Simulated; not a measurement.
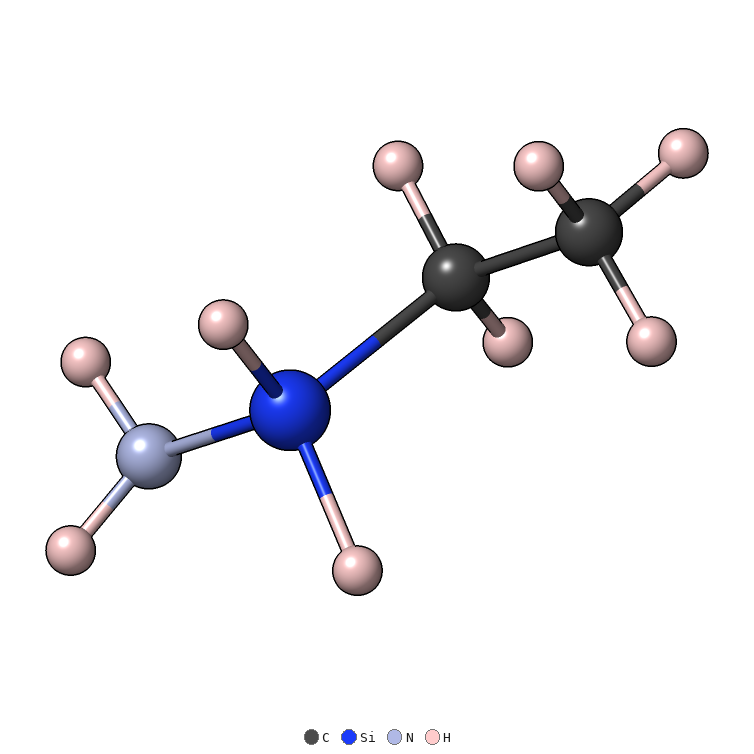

Figure made from data computed with an electronic-structure code.

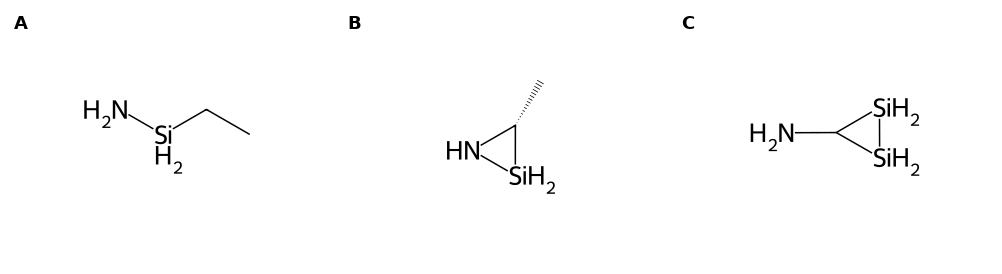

Which structural formula matches the 3D model?

A, `CC[SiH2]N`.

Timing: 3 timed runs behind this (inputs of 11 to 13 atoms) took 9.5 to 34 s of wall time each, on 2 to 4 threads of Arm Neoverse V1. The hosts were shared, so the times are rough. The program was a development build.
